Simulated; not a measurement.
**C₃H₅Zn (doublet): density, localisation and related maps**

```xyz
9

C    -0.1275    1.2612    0.0691
C    -0.2820    0.3145    1.0042
C    -0.0133   -1.1477    0.8288
Zn   -0.5164    3.1881    0.4123
H     0.2294    0.9534   -0.9268
H    -0.6374    0.5947    2.0081
H    -0.9218   -1.7436    1.0219
H     0.3389   -1.3752   -0.1882
H     0.7480   -1.4996    1.5458
```

Geometry: PBE0-D3(BJ)/def2-SVP.

Level of theory: isolated molecule in a Gaussian basis; Kohn-Sham density functional theory, functional PBE0.

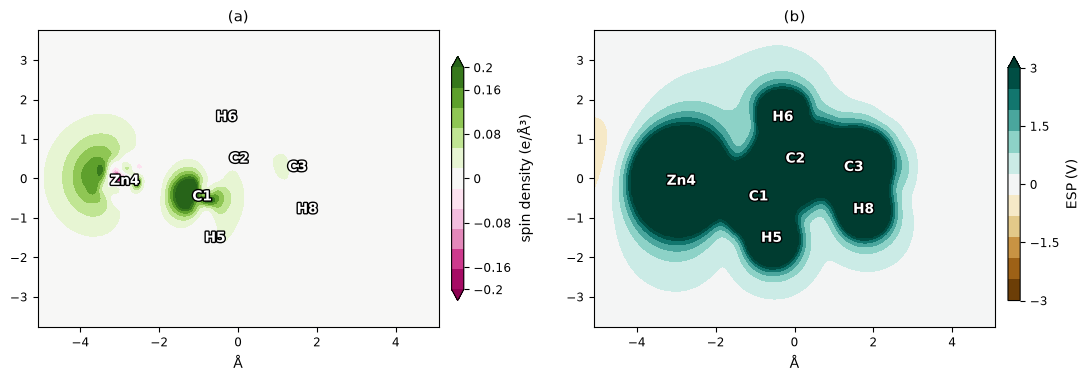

Figure 1. (a) spin density; (b) molecular electrostatic potential on the plane of atoms C1, C2 and C3.

Q: Read the bonding off the picture.

A: The plane passes through C, Zn and H nuclei. The unpaired spin (1 electron) lies mostly on Zn4 (about 0.8) and C1 (about 0.2), in electrons by Hirshfeld's partition. In this plane, outside the dense part of the molecule, the potential is most negative (−0.4 V) near C1.

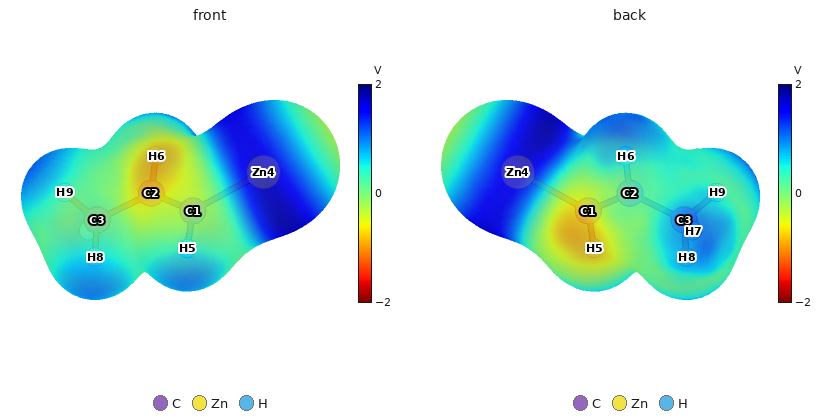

Figure 2. The electrostatic potential painted on the density surface at 0.004 e/bohr³, seen from the front and from behind; red is negative and blue positive.

Q: Where is the surface potential most negative and most positive?

A: The most negative region (about −0.9 V, or −21 kcal/mol for a unit charge) lies over the π face of C1 and C2, the most positive (about +1.8 V, or +42 kcal/mol for a unit charge) over Zn4.

Q: How polar is the molecule by this calculation?

A: Its dipole moment is 0.59 D.

Run time: the run behind this (9 atoms in its input) took 13 s on 2 threads of Intel Xeon at 2.5 GHz (Skylake/Cascade Lake). Launch command: `dft run input.yaml --threads 2 --pin off --max-ram 4350MiB --events-out events.jsonl --progress --plain --runs-dir runs`. The host was shared, so the time is rough. The program was a development build.
